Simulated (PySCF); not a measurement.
NMR shielding calculation of C$_{7}$H$_{7}$F$_{3}$Se

- system: C$_{7}$H$_{7}$F$_{3}$Se, SMILES CCc1cc(C(F)(F)F)c[se]1
- method: GIAO PBE0/pcSseg-1 NMR shielding, non-relativistic, IEF-PCM benzene (PySCF 2.14.0)

The geometry comes from this level: GFN2-xTB. Figures and captions count atoms from 1; the log counts them from 0 in places.

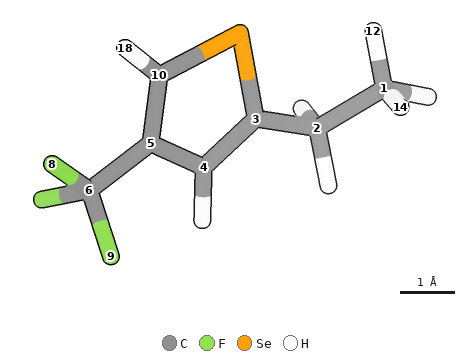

Figure 1. The structure as given in the input (stick view, seen at a tilt; atoms are numbered from 1 in the order of the input). Bond lengths as drawn: C–C 1.36 to 1.52 Å, C–F 1.34 to 1.35 Å, C–H 1.07 to 1.09 Å and C–Se 1.84 to 1.88 Å.

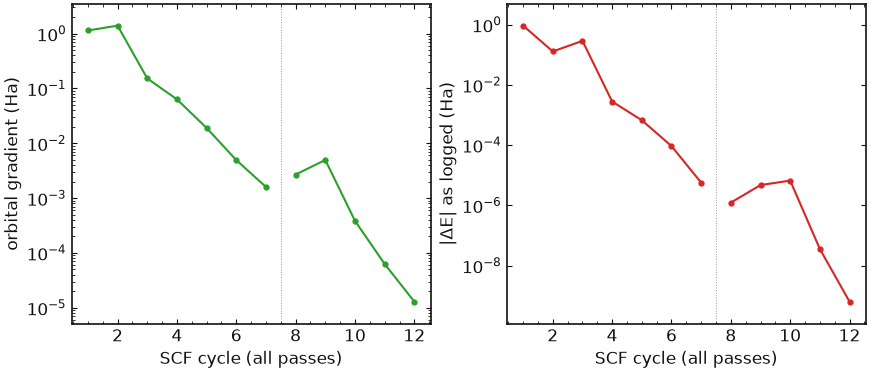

Figure 2. Convergence of the self-consistent field: orbital gradient and size of the energy change against the SCF cycle. The dotted line marks the change from a coarse to the final integration grid. The first 7 cycles use a coarse grid, the final grid takes over at cycle 8, and the field converges after 12 cycles in all.

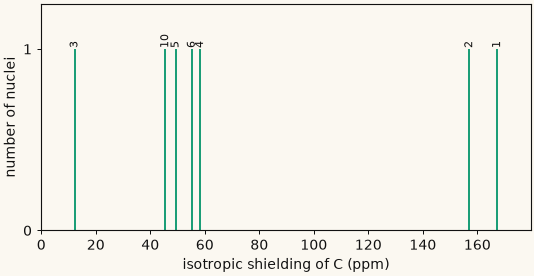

Figure 3. Isotropic shieldings of the carbon nuclei in this fixed geometry, labelled by atom number; shielding grows to the right, so chemical shift grows to the left. The least shielded is C3 (12.2 ppm), the most shielded C1 (167.3 ppm).

The input that produced these results follows, with the program's output.

The input
```
{"job": {"xc": "PBE0", "basis": "pcSseg-1", "solvent": "benzene", "kind": "nmr", "pop": false}, "charge": 0, "multiplicity": 1}
C      3.051355     0.409436     0.410707
C      2.010892    -0.487097    -0.249865
C      0.623260     0.046364    -0.101032
C     -0.517407    -0.682009     0.019457
C     -1.707272     0.087764     0.117365
C     -3.043784    -0.562141     0.245113
F     -3.431093    -1.166817    -0.896738
F     -4.019365     0.303361     0.559698
F     -3.062348    -1.519131     1.190561
C     -1.532581     1.436392     0.073560
Se     0.244333     1.885325    -0.100005
H      3.038454     1.399341    -0.048442
H      4.046835    -0.011251     0.295195
H      2.838828     0.518956     1.472216
H      2.244264    -0.584060    -1.315112
H      2.045925    -1.488438     0.185130
H     -0.532044    -1.758180     0.047347
H     -2.307011     2.178504     0.134065
```

The first line tells a small driver script what to run in PySCF; the rest is the geometry in Å.

Launch command:
```bash
OMP_NUM_THREADS=1 python <driver script> task.json out
```

Output
```
coarse grid: 76800 points
cycle   1  E = -2970.6852917733  dE =  9.232e-01  |g| = 1.141e+00  |ddm| = 4.356e+00
cycle   2  E = -2970.5568191590  dE =  1.285e-01  |g| = 1.397e+00  |ddm| = 1.340e+00
cycle   3  E = -2970.8454645215  dE = -2.886e-01  |g| = 1.520e-01  |ddm| = 8.654e-01
cycle   4  E = -2970.8482510483  dE = -2.787e-03  |g| = 6.334e-02  |ddm| = 1.197e-01
cycle   5  E = -2970.8489183401  dE = -6.673e-04  |g| = 1.902e-02  |ddm| = 6.319e-02
cycle   6  E = -2970.8490108282  dE = -9.249e-05  |g| = 4.932e-03  |ddm| = 2.290e-02
cycle   7  E = -2970.8490164776  dE = -5.649e-06  |g| = 1.599e-03  |ddm| = 5.578e-03
final grid: 163952 points
cycle   8  E = -2970.8490319578  dE =  1.228e-06  |g| = 2.691e-03  |ddm| = 4.520e-03
cycle   9  E = -2970.8490272560  dE =  4.702e-06  |g| = 4.962e-03  |ddm| = 7.185e-03
cycle  10  E = -2970.8490338694  dE = -6.613e-06  |g| = 3.842e-04  |ddm| = 4.766e-03
cycle  11  E = -2970.8490339048  dE = -3.540e-08  |g| = 6.285e-05  |ddm| = 3.883e-04
cycle  12  E = -2970.8490339055  dE = -6.316e-10  |g| = 1.292e-05  |ddm| = 5.417e-05
converged SCF energy = -2970.8490339055

GIAO shielding tensors (ppm)
atom      isotropic    diamagn.    paramagn.     s11        s22        s33       span
  0 C      167.271     247.674     -80.403    149.616    168.459    183.738     34.122
  1 C      157.030     243.426     -86.396    145.499    151.966    173.625     28.126
  2 C       12.233     263.987    -251.754    -57.283     -9.812    103.795    161.078
  3 C       58.283     250.695    -192.412    -21.369     55.684    140.535    161.904
  4 C       49.291     266.364    -217.073    -21.264     47.466    121.671    142.935
  5 C       55.259     240.545    -185.286     50.101     52.838     62.838     12.737
  6 F      235.049     473.020    -237.970    149.915    225.049    330.184    180.269
  7 F      262.807     469.549    -206.741    184.600    251.587    352.235    167.635
  8 F      245.622     474.737    -229.115    166.726    229.937    340.201    173.475
  9 C       45.509     254.215    -208.706    -50.192     37.505    149.214    199.406
 10 Se    1178.185    2997.411   -1819.227    844.847   1299.947   1389.761    544.915
 11 H       30.312      29.937       0.375     24.549     31.651     34.737     10.189
 12 H       30.133      26.481       3.652     24.918     27.156     38.324     13.406
 13 H       30.283      29.564       0.719     26.716     28.640     35.493      8.776
 14 H       28.534      29.025      -0.491     23.964     26.902     34.736     10.772
 15 H       28.527      30.258      -1.731     22.434     28.716     34.431     11.997
 16 H       24.343      33.656      -9.313     20.225     24.262     28.542      8.318
 17 H       23.624      32.205      -8.580     19.805     23.207     27.861      8.056
```

Results in brief

- outcome: converged
- total energy: −2970.849034 hartree
- HOMO: −7.04 eV
- LUMO: −0.96 eV
- dipole moment: 3.72 D
- isotropic shielding, C: 12.2 to 167.3 ppm
- isotropic shielding, F: 235.0 to 262.8 ppm
- isotropic shielding, Se: 1178.2 ppm
- isotropic shielding, H: 23.6 to 30.3 ppm
- hardware: 1 CPU thread, shared host
- wall time: 75 s
- peak memory: 1.4 GiB

Spin–orbit coupling is left out, which matters for the heavy atoms.

Hardware: one thread of Intel Xeon at 2.8 GHz. The machine was shared with other jobs.
